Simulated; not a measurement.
# Atomic calculation for Cm³⁺

- system: Cm³⁺ (Z = 96, 93 electrons) in the configuration [Rn] 5f7.
- method: scalar-relativistic Kohn-Sham, PBEsol, spin-unpolarised, spherical densities, point nucleus (the in-house radial solver)

## Input
```
Z 96
configuration [Rn] 5f7
relativity scalar-relativistic
functional pbe_sol,pbe_sol
spin unpolarised
nucleus point
c 137.035999084
```

Energies in input and log are in hartree, lengths in bohr.

## Log
```
1s      1   2.0000       -4739.52703477
2s      1   2.0000        -901.71055556
2p      1   6.0000        -736.66883047
3s      1   2.0000        -231.52532312
3p      1   6.0000        -186.22204783
3d      1  10.0000        -149.70717014
4s      1   2.0000         -61.20128713
4p      1   6.0000         -46.44306277
4d      1  10.0000         -32.56066867
4f      1  14.0000         -18.16674105
5s      1   2.0000         -14.63688127
5p      1   6.0000          -9.97328553
5d      1  10.0000          -5.32866125
5f      1   7.0000          -1.12939566
6s      1   2.0000          -2.94699581
6p      1   6.0000          -1.82699174
Etot -31216.819358374978
Ekin 37500.80610508393
Encl -79663.77804329463
Eh 11448.187421986942
Exc -502.03484215122006
err 5.559349874175703e-09
it 15
```

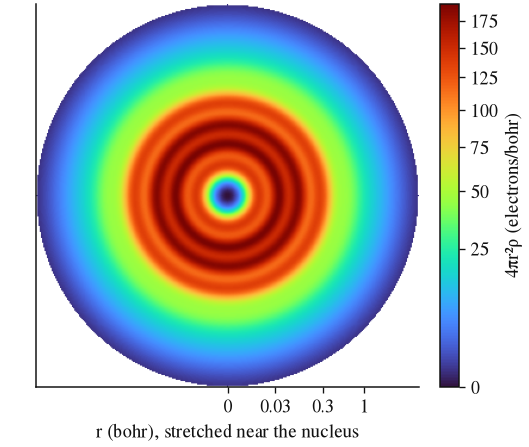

**Figure 1.** The radial density 4πr²ρ as a disc about the nucleus, with the radius drawn as r to the power 0.3. There are 4 maxima, at r = 0.00785, 0.0398, 0.112 and 0.274 bohr, parted by minima at 0.0161, 0.0703 and 0.196 bohr, inside which lie 1.8, 10.8 and 30.2 electrons. The configuration has 6 principal shells, so not every shell has a maximum of its own.

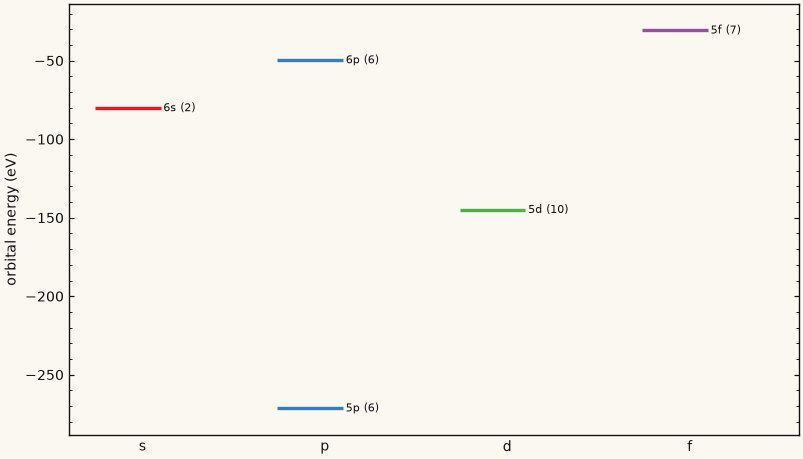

**Figure 2.** The outer levels are drawn by angular momentum (occupations in brackets). The highest occupied level is 5f at −30.7 eV. The highest 4 occupied levels, from the top down, are 5f (−30.7 eV), 6p (−49.7 eV), 6s (−80.2 eV), 5d (−145.0 eV).

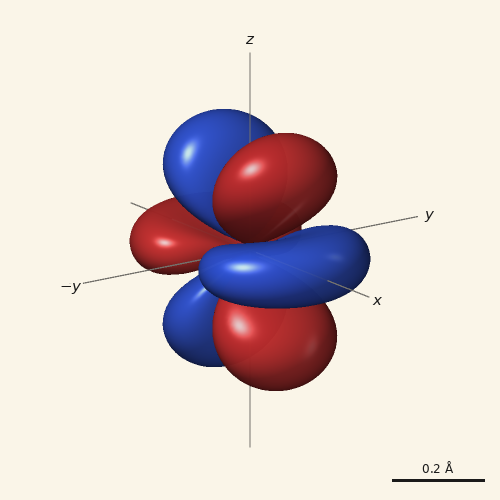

**Figure 3.** One occupied orbital is shown. The surface of constant |ψ| that holds about 90 % of the electron is drawn, red where ψ is positive and blue where it is negative. The radial function comes from the spherical calculation and is multiplied by a real spherical harmonic; the overall sign is chosen so that the largest lobe of P(r) is positive; at the scalar-relativistic level it is the large component. It is 4f(xz²). It has the nodal plane yz and two cones about z and no radial node. The maximum of P² lies at 0.266 bohr, ⟨r⟩ = 0.328 bohr, 90 % of the charge lies within 0.505 bohr, and the eigenvalue is −494.3 eV, with 14 electrons in the shell.

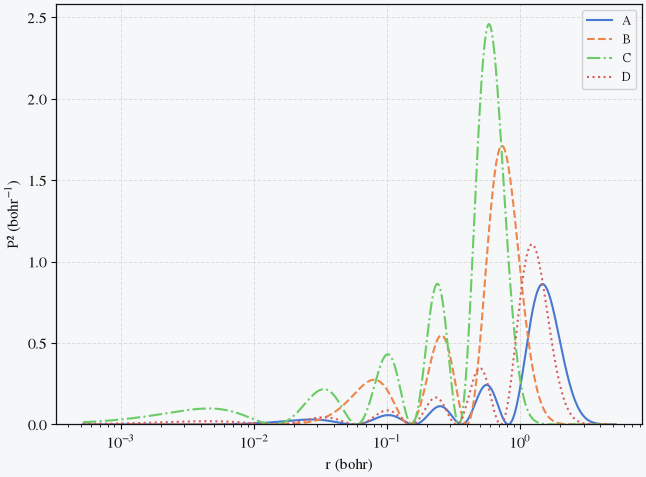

**Figure 4.** The radial probability densities P² of 6s, 5d, 6p and 5s. A is 6p; B is 5d; C is 5s; D is 6s. 5s: outer maximum at 0.585 bohr, ⟨r⟩ = 0.613 bohr, 4 nodes, eigenvalue −398.3 eV; 5d: outer maximum at 0.731 bohr, ⟨r⟩ = 0.805 bohr, 2 nodes, eigenvalue −145.0 eV; 6s: outer maximum at 1.23 bohr, ⟨r⟩ = 1.34 bohr, 5 nodes, eigenvalue −80.2 eV; 6p: outer maximum at 1.48 bohr, ⟨r⟩ = 1.65 bohr, 4 nodes, eigenvalue −49.7 eV.

## Summary

```tsv
quantity	value
outcome	converged
total energy	−31216.8194 hartree
kinetic energy	37500.8061 hartree
electron–nucleus energy	−79663.7780 hartree
Hartree energy	11448.1874 hartree
exchange–correlation energy	−502.034842 hartree
radius at density 0.001 e/bohr³	3.44 bohr
SCF iterations	15
hardware	1 CPU thread, shared host
```

The run behind this took 0.2 s of wall time on one thread (processor not recorded).
